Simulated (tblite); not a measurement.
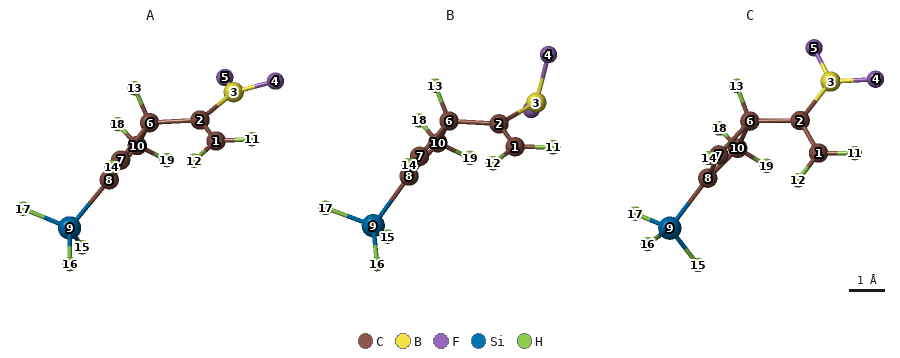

3 geometries from one relaxation of C6H9BF2Si, in shuffled order. The picture is a ball-and-stick view, seen from a free direction.

The calculation used tblite 0.8.0, GFN2-xTB geometry optimisation, gas phase. 

Put them in the order of the run, from the start to the converged end.

Answer. B, A, C. They are steps 0, 54, 183, at +1.635 eV, +0.056 eV relative to the last. Over 183 geometry steps the energy falls by 1.635 eV. The largest move after the best rigid fit is that of F5, 2.09 Å. Largest moves by element: F 2.09 Å, H 1.29 Å, B 0.69 Å, C 0.41 Å, Si 0.19 Å. Some distances before and after: B3–F4 1.483 → 1.321 Å, B3–F5 1.445 → 1.321 Å, C6–C10 1.501 → 1.561 Å, C6–C7 1.448 → 1.504 Å. Bond angles that change, for instance: C2–B3–F4 113.1° → 123.0°, C2–B3–F5 117.7° → 123.3°, B3–C2–C6 123.7° → 118.0°. Among other motions, torsion angles change about C8–Si9 by about 40°, C2–C6 by about 30°. The run took 2.8 s on 1 thread of Arm Neoverse N1 (shared host).
